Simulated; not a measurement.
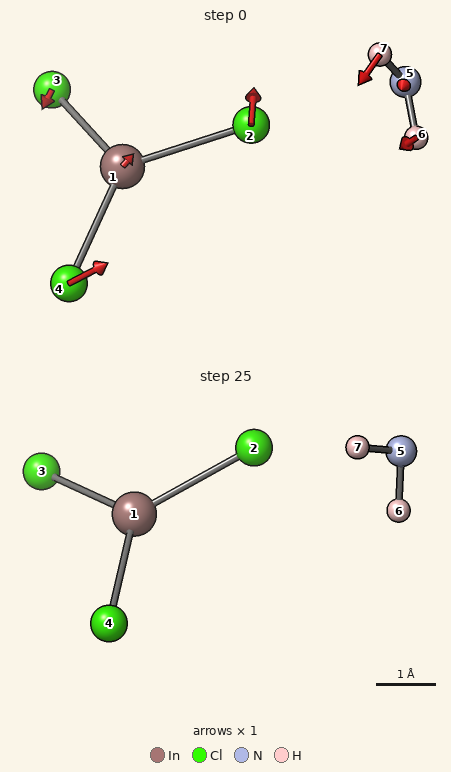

The structure of InNH$_{2}$Cl$_{3}$ (multiplicity 2) before (top) and after (bottom) a relaxation, at one scale. The red arrows give the displacements, at their true length.

The picture is a ball-and-stick view, seen at a tilt.

The run was meant to prepare an end point of a later path (reaction) calculation, from a guessed geometry; whether the relaxed structure still is that end point isn't judged here.

Level of theory: UKS B3LYP-D4/def2-SVP.

Input file:
```yaml
crystal:
  periodic: [false, false, false]
  atoms:
    - { symbol: In, position_ang: [0.048794, -0.01223, -0.104838] }
    - { symbol: Cl, position_ang: [0.257698, -0.161012, 2.293082] }
    - { symbol: Cl, position_ang: [1.968171, 0.076589, -1.432988] }
    - { symbol: Cl, position_ang: [-2.073307, 0.043118, -1.084161] }
    - { symbol: "N", position_ang: [0.288596, -0.236063, 5.223278] }
    - { symbol: H, position_ang: [-0.710482, -0.508623, 5.293727] }
    - { symbol: H, position_ang: [0.220529, 0.798221, 5.2819] }
magnetization:
  spin_polarized: true
  initial_magnetization: 1
basis:
  gaussian: { orbitals: def2-SVP }
hamiltonian:
  xc: b3lyp
  dispersion: d4
relax:
  f_tol: 0.03
  max_steps: 50
output:
  orbitals: {}
```

Command:
```bash
dft run input.yaml --threads 4 --pin off --max-ram 5120MiB --backend cpu --events-out ev --progress --plain --runs-dir out
```

Describe what moved and what it gained.

Cl4 moves most after the best rigid fit: 0.91 Å. Largest moves by element: Cl 0.91 Å, H 0.69 Å, N 0.33 Å, In 0.31 Å. Among the contacts that change: In1–Cl2 2.412 → 2.340 Å. After 24 accepted moves (25 points after the start) the energy has fallen by 4.38 kJ/mol. Largest force component: 0.88 eV/Å at the start, 0.027 eV/Å at the end. The line search rejected the trial step at point 6 of the run, counted from 0. The forces were under the threshold at step 17 (counted from 0), but the run went on from there.

Limits of the set-up: the start holds two separate molecules, 2.9 Å apart at their closest, whose relative position is a soft coordinate.

Time and hardware: the B3LYP-D4/def2-SVP relaxation behind this (7 atoms in its input) took 83 s of wall time on 4 threads of Arm Neoverse V1, with a peak memory of 0.39 GiB. The host was shared, and the program was a development build.
